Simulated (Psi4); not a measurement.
Run report: C2H2Zn, optimise calculation

The run: optimise calculation of C2H2Zn, SMILES C#[C][ZnH]. Method and program: SVWN-RPA/STO-3G, RKS (Psi4 1.11).

The run did not end well. The geometry comes from this level: GFN2-xTB.

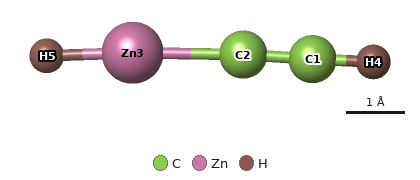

**Figure 1.** The structure as given in the input (ball-and-stick view, seen at a tilt; atoms are numbered from 1 in the order of the input). Sticks mark near contacts.

### The input (c2h2zn.in)
```
memory 1600 MB

molecule molecule1 {
  0 1
  C     -1.285040     0.639040     0.651830
  C     -0.307100     0.108910     0.192130
  Zn     1.261650    -0.653890    -0.609970
  H     -2.143850     1.085920     1.071110
  H      2.474320    -1.179980    -1.305100
  symmetry c1
}

set basis STO-3G
set geom_maxiter 60

e_tot = opt('svwn')
```

Command:
```bash
psi4 c2h2zn.in c2h2zn.out -n 1
```

### Output
```
Psi4 1.11 release

gradient() will perform analytic gradient computation.

   => Loading Basis Set <=

    Name: STO-3G
    Role: ORBITAL
    Keyword: BASIS

         ---------------------------------------------------------
                                   SCF
                              RKS Reference
                        1 Threads,   1525 MiB Core
         ---------------------------------------------------------

  ==> Geometry <==

    Molecular point group: c1
    Full point group: C1

    Geometry (in Angstrom), charge = 0, multiplicity = 1:

       Center              X                  Y                   Z               Mass
    ------------   -----------------  -----------------  -----------------  -----------------
         C           -1.973057355180     1.005064779558     0.975396924331    12.000000000000
         C           -0.995117355180     0.474934779558     0.515696924331    12.000000000000
         ZN           0.573632644820    -0.287865220442    -0.286403075669    63.929142010000
         H           -2.831867355180     1.451944779558     1.394676924331     1.007825032230
         H            1.786302644820    -0.813955220442    -0.981533075669     1.007825032230

  Running in c1 symmetry.

  Rotational constants: A =    538.86735  B =      0.12341  C =      0.12338 [cm^-1]
  Rotational constants: A = 16154836.74870  B =   3699.60412  C =   3698.76657 [MHz]
  Nuclear repulsion =  116.502717968880361

  Charge       = 0
  Multiplicity = 1
  Electrons    = 44
  Nalpha       = 22
  Nbeta        = 22

  ==> Algorithm <==

  SCF Algorithm Type is DF.
  DIIS enabled.
  MOM disabled.
  Fractional occupation disabled.
  Guess Type is SAD.
  Energy threshold   = 1.00e-08
  Density threshold  = 1.00e-08
  Integral threshold = 1.00e-12

  ==> Primary Basis <==

  Basis Set: STO-3G
    Blend: STO-3G
    Number of shells: 16
    Number of basis functions: 30
    Number of Cartesian functions: 31
    Spherical Harmonics?: true
    Max angular momentum: 2

  ==> DFT Potential <==

   => LibXC <=

    Version 7.1.2

   => Composite Functional: SVWN <=

    Slater exchange
    Vosko, Wilk & Nusair (VWN5_RPA)

    Deriv               =              1
    GGA                 =          FALSE
    Meta                =          FALSE

    Exchange Hybrid     =          FALSE
    MP2 Hybrid          =          FALSE

   => Exchange Functionals <=

    1.0000         XC_LDA_X

   => Correlation Functionals <=

    1.0000   XC_LDA_C_VWN_RPA

   => LibXC Density Thresholds  <==

    XC_LDA_C_VWN_RPA:  1.00E-15
    XC_LDA_X:  1.00E-15

   => Molecular Quadrature <=

    Radial Scheme          =       TREUTLER
    Pruning Scheme         =           NONE
    Nuclear Scheme         =       TREUTLER

    Blocking Scheme        =         OCTREE
    BS radius alpha        =              1
    Pruning alpha          =              1
    Radial Points          =             75
    Spherical Points       =            302
    Total Points           =         105657
    Total Blocks           =            857
    Max Points             =            256
    Max Functions          =             29
    Weights Tolerance      =       1.00E-15

   => Loading Basis Set <=

    Name: (STO-3G AUX)
    Role: JKFIT
    Keyword: DF_BASIS_SCF

  ==> Integral Setup <==

  DFHelper Memory: AOs need 0.005 GiB; user supplied 1.102 GiB.
  SCF_SUBTYPE=INCORE selected. In-core MEM_DF algorithm will be used.
  Using in-core AOs.

  ==> MemDFJK: Density-Fitted J/K Matrices <==

    J tasked:                   Yes
    K tasked:                    No
    wK tasked:                   No
    Memory [MiB]:              1128
    Algorithm:                 Core
    Schwarz Cutoff:           1E-12
    Mask sparsity (%):       4.2222
    Fitting Condition:        1E-10

   => Auxiliary Basis Set <=

  Basis Set: (STO-3G AUX)
    Blend: DEF2-UNIVERSAL-JKFIT
    Number of shells: 120
    Number of basis functions: 450
    Number of Cartesian functions: 595
    Spherical Harmonics?: true
    Max angular momentum: 6

  Cached 100.0% of DFT collocation blocks in 0.016 [GiB].

  Minimum eigenvalue in the overlap matrix is 1.3785484214E-01.
  Reciprocal condition number of the overlap matrix is 6.7214049170E-02.
    Using symmetric orthogonalization.

  ==> Pre-Iterations <==

  SCF Guess: Superposition of Atomic Densities via on-the-fly atomic UHF (no occupation information).

   -------------------------
    Irrep   Nso     Nmo
   -------------------------
     A         30      30
   -------------------------
    Total      30      30
   -------------------------

  ==> Iterations <==

                           Total Energy        Delta E     RMS |[F,P]|

   @DF-RKS iter SAD: -1830.30378021806632   -1.83030e+03   0.00000e+00
   @DF-RKS iter   1: -1829.98932442967589    3.14456e-01   4.43639e-02 DIIS/ADIIS
   @DF-RKS iter   2: -1788.83192442141490    4.11574e+01   1.71380e-01 ADIIS
   @DF-RKS iter   3: -1819.90790049231282   -3.10760e+01   1.94516e-01 ADIIS
   @DF-RKS iter   4: -1831.83760122655531   -1.19297e+01   1.57899e-02 DIIS/ADIIS
   @DF-RKS iter   5: -1827.12813520747181    4.70947e+00   7.26363e-02 DIIS/ADIIS
   @DF-RKS iter   6: -1831.30185362138923   -4.17372e+00   3.35499e-02 DIIS/ADIIS
   @DF-RKS iter   7: -1831.59393440003805   -2.92081e-01   2.43875e-02 DIIS/ADIIS
   @DF-RKS iter   8: -1831.55304855844838    4.08858e-02   2.55716e-02 DIIS/ADIIS
   @DF-RKS iter   9: -1831.53919655481354    1.38520e-02   2.56199e-02 DIIS/ADIIS
[... 81 lines of further cycles ...]
   @DF-RKS iter  91: -1828.60874270194131    2.51808e-01   6.09595e-02 DIIS/ADIIS
   @DF-RKS iter  92: -1831.46008732520340   -2.85134e+00   2.27813e-02 DIIS/ADIIS
   @DF-RKS iter  93: -1829.00463871471652    2.45545e+00   6.03226e-02 DIIS/ADIIS
   @DF-RKS iter  94: -1829.36727243526184   -3.62634e-01   6.24047e-02 DIIS/ADIIS
   @DF-RKS iter  95: -1828.47156553633909    8.95707e-01   5.91254e-02 DIIS/ADIIS
   @DF-RKS iter  96: -1830.76931479538689   -2.29775e+00   4.66311e-02 DIIS/ADIIS
   @DF-RKS iter  97: -1830.06396966966850    7.05345e-01   5.81172e-02 DIIS/ADIIS
   @DF-RKS iter  98: -1828.76044581843280    1.30352e+00   6.12877e-02 DIIS/ADIIS
   @DF-RKS iter  99: -1830.38732715624087   -1.62688e+00   5.82936e-02 DIIS/ADIIS
   @DF-RKS iter 100: -1830.25812243179075    1.29205e-01   4.20684e-02 DIIS/ADIIS

PsiException: Could not converge SCF iterations in 100 iterations.

  Failed to converge.

psi4.driver.p4util.exceptions.SCFConvergenceError: Could not converge SCF iterations in 100 iterations.

Printing out the relevant lines from the Psithon --> Python processed input file:
      symmetry c1
    ""","molecule1")
    core.IO.set_default_namespace("molecule1")
    core.set_global_option("BASIS", "STO-3G")
    core.set_global_option("GEOM_MAXITER", 60)
--> e_tot = opt('svwn')

!-------------------------------------------------------!
!                                                       !
!  Could not converge SCF iterations in 100 iterations. !
!                                                       !
!-------------------------------------------------------!

    Psi4 run time: 0:00:06.45
```

### Outcome

- outcome: not converged
- hardware: 1 thread of Intel Xeon (Sapphire Rapids), 64 GiB of memory available, shared host
- wall time: 7.5 s
- peak memory: 0.25 GiB

The run did not converge: “Could not converge SCF iterations in 100 iterations.” Its last values are not results.
